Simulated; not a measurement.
# States layer by layer in La/Zr(0001)

The density of states of La/Zr(0001), projected onto the atoms of each layer (PBE, 6 × 6 k-points in the plane). Symbols along the top name the layers, the dashed line is the Fermi level. The brightest or darkest 1 % of values share one colour.

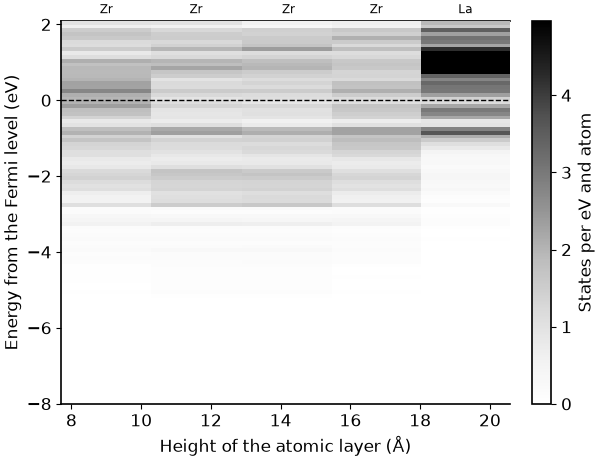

Within 1 eV of the Fermi level the La layer at 19.3 Å (one atom a cell, where full layers have four) has the most states, 4.16 per eV and atom, and the Zr layers at 11.6 and 14.2 Å the fewest, 1.32. There is one La atom to 36.1 Å² of surface. La sits on the upper face alone, in fcc hollows; whether it would rather sit elsewhere isn't told here. The lower face is bare. Only some of the empty bands were computed, so the map stops below the last of them and may lack states near its top.

The run (relaxation of atoms and DOS, PBE, LaZr16, 17 atoms, k-mesh 6×6×1, cutoff 420 eV) took 5.6 min on 4 threads of Arm Neoverse V1, shared host.
